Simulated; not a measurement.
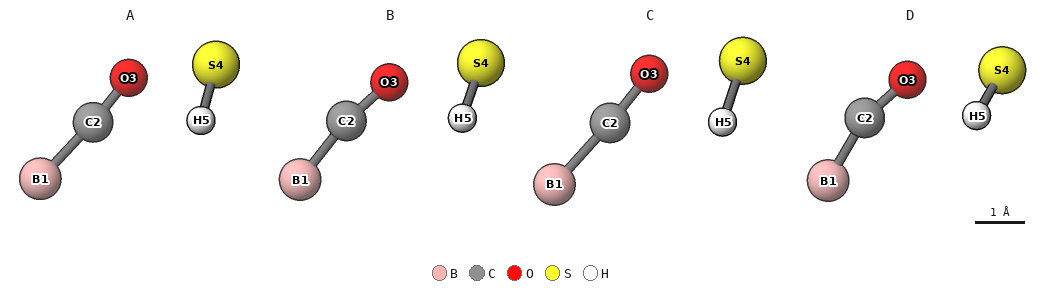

4 geometries from one relaxation of CHBOS, in shuffled order. A ball-and-stick model, seen from a free direction.



Level of theory: RKS PBE-D4/def2-SVP. Set-up: force threshold 0.03 eV/Å; at most 250 steps.

Order the frames from highest to lowest energy.

C, A, B, D. They are steps 0, 2, 6, 13, at +74.0 kJ/mol, +9.79 kJ/mol, +3.20 kJ/mol relative to the last. The largest move after the best rigid fit is that of B1, 0.31 Å. Largest moves by element: B 0.31 Å, S 0.28 Å, C 0.27 Å, H 0.18 Å, O 0.16 Å. Among the contacts that change: O3–S4 2.496 → 2.336 Å, B1–C2 1.702 → 1.561 Å, S4–H5 1.472 → 1.366 Å, C2–O3 1.286 → 1.189 Å. Bond angles that change, for instance: B1–C2–O3 171.3° → 146.9°. Over 11 accepted moves (13 points after the start) the energy falls by 74.0 kJ/mol. Largest force component: 6.2 eV/Å at the start, 0.0029 eV/Å at the end. The line search rejected the trial steps at points 5, 8 of the run, counted from 0.

Limits of the set-up: the start holds two separate molecules, 2.5 Å apart at their closest, whose relative position is a soft coordinate.

Timing: the run behind this (5 atoms in its input) took 14 s (wall time) on 2 threads of Arm Neoverse V2. The command was `dft run in.yaml --threads 2 --pin off --events-out ev --progress --plain --max-ram 4352MiB`. The host was shared, and the program was a development build.
